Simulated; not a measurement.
## Run report: Al2SbP, dielectric-response calculation

Al2SbP (Cm, 8 atoms in the cell), computed with DFT, r2SCAN, plane waves, PAW, no spin polarisation.

The structure was built on a prototype by a generator; it need not be a known phase. The geometry comes from this level: r2SCAN.

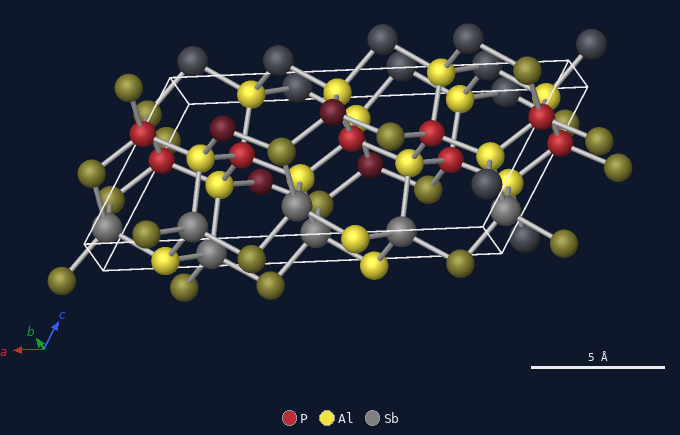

Figure 1. The structure (ball-and-stick view of the cell 2 times as large as that of the calculation, set on its symmetry axes, seen at an oblique angle; neighbours outside the cell are drawn fainter).

The input:
```yaml
crystal:
  lattice:
    - [7.6582695286, -2.0539309213, 0.0052611641]
    - [7.6582695286, 2.0539309213, 0.0052611641]
    - [-3.3578315638, 0.0, 6.2725849675]
  atoms:
    - { symbol: P, position: [0.0048037738, 0.0048037738, 0.6701121838] }
    - { symbol: P, position: [0.7451203879, 0.7451203879, 0.0778833244] }
    - { symbol: Al, position: [0.1852545586, 0.1852545586, 0.8655216934] }
    - { symbol: Al, position: [0.9259215117, 0.9259215117, 0.282882762] }
    - { symbol: Sb, position: [0.4952969955, 0.4952969955, 0.1678242185] }
    - { symbol: Sb, position: [0.2555809716, 0.2555809716, 0.5870212199] }
    - { symbol: Al, position: [0.6887373724, 0.6887373724, 0.3362649413] }
    - { symbol: Al, position: [0.4492844285, 0.4492844285, 0.7624896567] }
kpoints:
  mp_grid: { grid: [6, 6, 4] }
hamiltonian:
  xc: r2scan
scf:
  occupations: { method: fixed }
dielectric: {}
```

The program's output:
```
Engine: dft, x86_64-unknown-linux-gnu
Pseudopotentials: kind: paw
Pseudopotential: P, paw, valence charge 5, recommended cutoff 500 eV (meta_gga), P.paw
Pseudopotential: Al, paw, valence charge 3, recommended cutoff 500 eV (meta_gga), Al.paw
Pseudopotential: Sb, paw, valence charge 15, recommended cutoff 500 eV (meta_gga), Sb.paw
Functional definition: r2SCAN
  parameter k0 = 0.174
  parameter k1 = 0.065
  parameter a1 = 4.9479
  exchange = r2scan_x(k0 = k0, k1 = k1, a1 = a1)
  correlation = r2scan_c
Crystal: 8 atoms, lattice volume = 197.403 Å³
Basis set: ecut = 500 eV, 5021 PW (Γ), exchange–correlation on 240×240×216 points (64 copies of the dense FFT grid, shifted against one another)
Bands: 34, of which v1, the nominal top of the filled ones, is band 26 counted from 1 (25 counted from 0)
Symmetry: 2 space group operations
k-points: 76 of 144 (irreducible under 1 space group operation, time reversal used)
Non-local potential: P, projectors of the file, l = 0: 2, l = 1: 2, l = 2: 2
Non-local potential: Al, projectors of the file, l = 0: 2, l = 1: 2, l = 2: 1
Non-local potential: Sb, projectors of the file, l = 0: 2, l = 1: 2, l = 2: 2, l = 3: 2
PAW form: soft (Blöchl's): semilocal exchange-correlation on the pseudo side does not see the compensation charge
PAW frozen core: P, regenerated for the run's functional (the file was generated under x = pbe(κ = 0.804, μ = 0.2195149727645171), c = pbe(β = 0.06672455060314922))
PAW frozen core: Al, regenerated for the run's functional (the file was generated under x = pbe(κ = 0.804, μ = 0.2195149727645171), c = pbe(β = 0.06672455060314922))
PAW frozen core: Sb, regenerated for the run's functional (the file was generated under x = pbe(κ = 0.804, μ = 0.2195149727645171), c = pbe(β = 0.06672455060314922))
PAW one-centre angular grid: P, 302 points (default); XC on 160 Gauss nodes
PAW one-centre angular grid: Al, 302 points (default); XC on 160 Gauss nodes
PAW one-centre angular grid: Sb, 590 points (default); XC on 160 Gauss nodes
Initial density: superposition of atomic densities (neutral atoms: chi_scale 0, normalization atom), corrected by the library's trained network
Initial wavefunctions: pseudopotential atomic-orbital guess
Functional: x = r2scan, c = r2scan; τ floored in thin density (d = 2e-4 eV/Å³)
SCF iter   1: F=—  HF=-16681.522051 eV  |F-HF|=—  |Δ(HF+E_count)|=         —  Δρ=3.59e-3  dr2=4.55e-2  dr2_τ=3.49e-2  ethr=1.77e-3  ⟨swp⟩=6.3  Hψ=10775  notcnv=0  defer=439
preconditioner: auto → Resta (q_TF=auto, 2.184 Å⁻¹)  ε∞=4.2  [insulator: Δε(μ)=1.264 eV  Ē_g=8.343 eV  n_scr=38 (ndim 8)  ℏωp=15.0 eV  f_vac=0.002  ε∞_Penn≈4.2]
SCF iter   2: F=—  HF=-16681.608618 eV  |F-HF|=—  |Δ(HF+E_count)|=   8.66e-2  Δρ=2.26e-3  dr2=1.47e-2  dr2_τ=1.48e-4  ethr=8.75e-5  ⟨swp⟩=3.4  Hψ=5084  notcnv=0  defer=456
SCF iter   3: F=—  HF=-16681.606954 eV  |F-HF|=—  |Δ(HF+E_count)|=   1.66e-3  Δρ=4.53e-4  dr2=4.02e-4  dr2_τ=2.86e-5  ethr=2.82e-5  ⟨swp⟩=3.0  Hψ=3728  notcnv=0  defer=456
SCF iter   4: F=—  HF=-16681.606990 eV  |F-HF|=—  |Δ(HF+E_count)|=   3.60e-5  Δρ=1.53e-4  dr2=5.14e-5  dr2_τ=1.40e-6  ethr=7.72e-7  ⟨swp⟩=2.3  Hψ=3989  notcnv=0  defer=456
SCF iter   5: F=—  HF=-16681.607023 eV  |F-HF|=—  |Δ(HF+E_count)|=   3.32e-5  Δρ=3.40e-5  dr2=3.20e-6  dr2_τ=3.31e-8  ethr=9.89e-8  ⟨swp⟩=2.1  Hψ=3561  notcnv=0  defer=455
SCF iter   6: F=—  HF=-16681.607332 eV  |F-HF|=—  |Δ(HF+E_count)|=   3.08e-4  Δρ=7.54e-6  dr2=1.34e-7  dr2_τ=5.73e-9  ethr=6.15e-9  ⟨swp⟩=2.3  Hψ=4367  notcnv=0  defer=452
SCF iter   7: F=—  HF=-16681.607332 eV  |F-HF|=—  |Δ(HF+E_count)|=   8.86e-8  Δρ=1.98e-6  dr2=9.83e-9  dr2_τ=2.03e-10  ethr=2.57e-10  ⟨swp⟩=2.0  Hψ=4333  notcnv=0  defer=452
SCF iter   8: F=—  HF=-16681.607332 eV  |F-HF|=—  |Δ(HF+E_count)|=   4.94e-9  Δρ=3.45e-7  dr2=3.44e-10  dr2_τ=1.45e-11  ethr=1.89e-11  ⟨swp⟩=2.1  Hψ=4235  notcnv=0  defer=452
SCF iter   9: F=-16681.607332 eV  HF=-16681.607332 eV  |F-HF|=3.64e-12  |Δ(HF+E_count)|=  5.46e-11  Δρ=1.03e-7  dr2=2.47e-11  dr2_τ=9.66e-13  ethr=1.00e-12  ⟨swp⟩=14.4  Hψ=14573  notcnv=0
SCF 1 converged in 9 iterations: F = -16681.607332 eV  dr2 = 2.47e-11
  greatest PAW one-centre occupation: 0.993 electrons in one spin orbital (limit 2), on the Sb atom at site 4 (counted from 0), in its partial waves of l = 2
the response reads at least the filled bands of the reference SCF and the lowest empty band at each k-point, and that SCF's band table does not vouch for those bands. The notice of the band table in this run's record says why
NSCF: frozen V_eff on 1 k-points
NSCF: frozen V_eff on 1 k-points
NSCF: frozen V_eff on 1 k-points
DFPT response loops at Γ: preconditioner auto → Resta (q_TF=auto, 2.184 Å⁻¹)  ε∞=7.0 (no band partly filled); β = 1.00, the filter's whole step (`scf.mixing.beta` (0.50) is not read by the response loops at its default; to damp them type it under 1.00, their step now; it binds the ground state too); Broyden in place of MSR1
── the response to a field inside a basis, on 12×12×8 k-points: an SCF that follows is theirs, and a resumed run solves both again ──
Bands: 27, of which v1, the nominal top of the filled ones, is band 26 counted from 1 (25 counted from 0)
k-points: 312 of 1152 (time reversal used)
Initial density: handed on by an earlier stage of this run
Initial wavefunctions: pseudopotential atomic-orbital guess (no wavefunctions were taken with the density)
Eigensolver: Dense (312 Hₖ)
SCF iter   1: F=—  HF=-16681.485429 eV  |F-HF|=—  |Δ(HF+E_count)|=         —  Δρ=2.75e-4  dr2=9.53e-5  dr2_τ=7.16e-6  ethr=1.00e-1
preconditioner: auto → Resta (q_TF=auto, 2.184 Å⁻¹)  ε∞=5.6  [insulator: Δε(μ)=1.246 eV  Ē_g=6.934 eV  n_scr=38 (ndim 8)  ℏωp=15.0 eV  f_vac=0.002  ε∞_Penn≈5.6]
SCF iter   2: F=—  HF=-16681.485517 eV  |F-HF|=—  |Δ(HF+E_count)|=   8.85e-5  Δρ=1.59e-4  dr2=3.46e-5  dr2_τ=8.04e-7  ethr=1.83e-7
SCF iter   3: F=—  HF=-16681.485550 eV  |F-HF|=—  |Δ(HF+E_count)|=   3.26e-5  Δρ=1.61e-5  dr2=6.17e-7  dr2_τ=8.99e-9  ethr=6.66e-8
SCF iter   4: F=-16681.485550 eV  HF=-16681.485550 eV  |F-HF|=1.36e-8  |Δ(HF+E_count)|=   2.23e-7  Δρ=3.92e-6  dr2=4.06e-8  dr2_τ=1.13e-9  ethr=1.19e-9
SCF 1 converged in 4 iterations: F = -16681.485550 eV  dr2 = 4.06e-8
  greatest PAW one-centre occupation: 0.993 electrons in one spin orbital (limit 2), on the Sb atom at site 5 (counted from 0), in its partial waves of l = 2
DFPT response loops at Γ: preconditioner auto → Resta (q_TF=auto, 2.184 Å⁻¹)  ε∞=6.9 (no band partly filled); β = 1.00, the filter's whole step (`scf.mixing.beta` (0.50) is not read by the response loops at its default; to damp them type it under 1.00, their step now; it binds the ground state too); Broyden in place of MSR1
SCF converged after 9 iterations
Free energy (F): -16681.607332 eV
Harris-Foulkes:  -16681.607332 eV  (|F-HF|=3.64e-12)
Internal energy: -16681.607332 eV  (E = F + TS)
E sigma→0 (E₀):  -16681.607332 eV
Fermi energy:    5.995551 eV
--- Per-component energies (eV) ---
  E_band       = -423.656219
  E_kinetic    = 645.461075
  E_local      = -4364.624247  (includes V_loc(G=0)·N_el)
  E_nonlocal   = 834.620802
  E_hartree    = 1972.963123
  E_xc         = -517.606110
  E_vxc        = -458.187394  (∫ρ·V_xc dr)
  E_paw        = -12252.274187  (= ΣΔE_a)
  E_vpaw       = -1051.035422  (= ΣTr[D̂ρ^β])
  E_aug_tail   = -0.000003  (compensation charges beyond the density's cutoff)
  E_vtau       = 24.182617  (kinetic-family band-sum trace: ∫τ·v_τ [+ j·A + Jᵃ·Aᵃ] dr)
  E_ewald      = -3000.737741
  E_core_change = 0.589957  (= ΣΔE_core)
  E_smearing   = -0.000000  (= −TS)
  E_closure    = -0.000000  (closes the sum)
  Σ components = -16681.607332   (vs F -16681.607332, Δ=0.00e0)
--- Band table (eV; the first three rows and the last of 76) ---
  k-point 0: bands = ["-22.7872", "-22.7828", "-22.7661", "-22.7623", "-22.7604", "-22.7568", "-22.7539", "-22.7365", "-22.7276", "-22.7238", "-6.1412", "-4.9380", "-3.9857", "-3.5727", "-0.2755", "0.0024", "0.2181", "3.3458", "3.5266", "3.5667", "3.7782", "4.6326", "5.1826", "5.5139", "5.8968", "5.9956", "7.2554", "7.3775", "8.0365", "8.6250", "8.7082", "9.2350", "9.4501", "9.6455"]
  k-point 1: bands = ["-22.7872", "-22.7828", "-22.7660", "-22.7617", "-22.7604", "-22.7575", "-22.7540", "-22.7364", "-22.7275", "-22.7237", "-5.9813", "-5.0919", "-4.0543", "-3.8206", "0.0568", "0.3154", "0.9506", "2.7951", "3.2712", "3.6440", "3.7736", "4.1144", "4.7004", "4.9987", "5.2491", "5.8732", "7.3897", "7.8565", "8.4104", "9.0392", "9.3243", "9.4408", "9.8552", "10.1690"]
  k-point 2: bands = ["-22.7873", "-22.7828", "-22.7659", "-22.7607", "-22.7604", "-22.7585", "-22.7541", "-22.7364", "-22.7275", "-22.7237", "-5.6451", "-5.4410", "-4.1244", "-4.0021", "0.5234", "0.7598", "2.0655", "2.3597", "2.7367", "3.0917", "3.2465", "3.9460", "4.5294", "4.7479", "4.8525", "5.7019", "7.5127", "8.2677", "8.5074", "9.2393", "9.5318", "9.5605", "10.5032", "10.9210"]
  k-point 75: bands = ["-22.7872", "-22.7828", "-22.7661", "-22.7622", "-22.7604", "-22.7568", "-22.7539", "-22.7365", "-22.7276", "-22.7238", "-5.8071", "-5.0038", "-4.7018", "-3.6977", "0.5132", "0.8946", "2.2338", "2.4131", "2.5664", "2.8275", "3.3503", "3.7051", "3.8968", "5.1812", "5.4769", "5.5237", "7.5322", "7.9451", "8.8723", "9.1132", "9.5924", "10.0106", "10.6146", "10.7119"]
--- Dielectric response (ions clamped): 3 representative field directions + reference, inside a basis on a mesh of 1152 k-points (Σ response iterations 12) ---
  ε∞ (high-frequency dielectric tensor):
        9.256683     0.000000     0.165442
        0.000000     8.794602     0.000000
        0.165442     0.000000     8.953959
  Born effective charges Z* (e; rows j = field, columns β = displacement):
    site 0:
        -2.36688   -0.00000   -0.21249
        -0.00000   -2.37036   -0.00000
        -0.23252   -0.00000   -2.52241
    site 1:
        -2.49224   -0.00000   -0.16227
        -0.00000   -2.41487   -0.00000
        -0.04154   -0.00000   -2.36289
    site 2:
         2.40378    0.00000    0.14716
         0.00000    2.26068    0.00000
         0.03907    0.00000    2.37419
    site 3:
         2.20362   -0.00000    0.03456
         0.00000    1.87390    0.00000
         0.07186    0.00000    2.11733
    site 4:
        -2.03186    0.00000    0.16253
         0.00000   -1.60532   -0.00000
         0.13117   -0.00000   -1.61324
    site 5:
        -1.83540    0.00000    0.07785
         0.00000   -1.60784   -0.00000
         0.01515   -0.00000   -1.71493
    site 6:
         2.03019    0.00000   -0.04612
         0.00000    1.72218    0.00000
         0.03411    0.00000    1.70097
    site 7:
         2.08879    0.00000   -0.00121
         0.00000    2.14162    0.00000
        -0.01731    0.00000    2.02099
  Z* charge neutrality: 3.992e-2 e pre-enforcement
  solved inside a basis spanned on kpoints, on 12×12×8 k-points, its susceptibility summed on 16×16×10: ε∞ is read to err by 5.1e-2, Z* by 2.7e-2 e (field_mesh: kpoints solves on kpoints); Z* is corrected for what the basis lacks
```

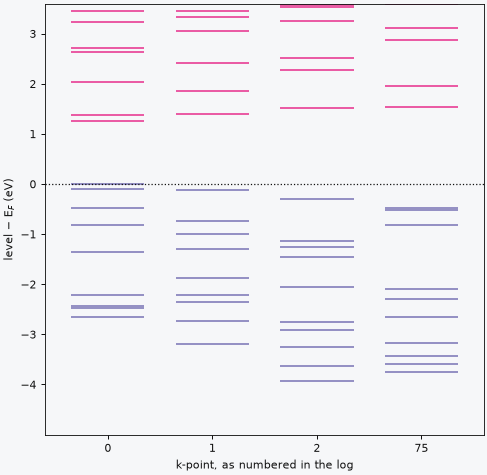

Figure 2. Kohn–Sham levels near the Fermi level (dotted) at the few k-points that the log prints; levels within 0.02 eV of each other stand side by side. Among these points the highest filled and lowest empty levels are 1.26 eV apart; the gap on the full mesh, 1.22 eV, has an edge at a point that isn't printed.

Key numbers:

```tsv
quantity	value
outcome	converged
space group (tolerance 0.01 Å)	Cm (8)
electrons treated	52
free energy	−16681.6073 eV
Fermi energy	5.996 eV
gap on the k-point mesh	1.22 eV
ε∞ (xx, yy, zz)	9.26, 8.79, 8.95
Born charges (mean of the diagonal)	P1, P2 (−2.42 e); Al3 (2.35 e); Al8 (2.08 e); Al4 (2.06 e); Al7 (1.82 e); Sb5 (−1.75 e), among others
hardware	1 × NVIDIA H100 80GB HBM3, 2 threads of AMD EPYC (Zen 3), 144 GiB of memory available, shared host
wall time	3.7 min (CPU time 6.4 min)
peak memory	10 GiB
```
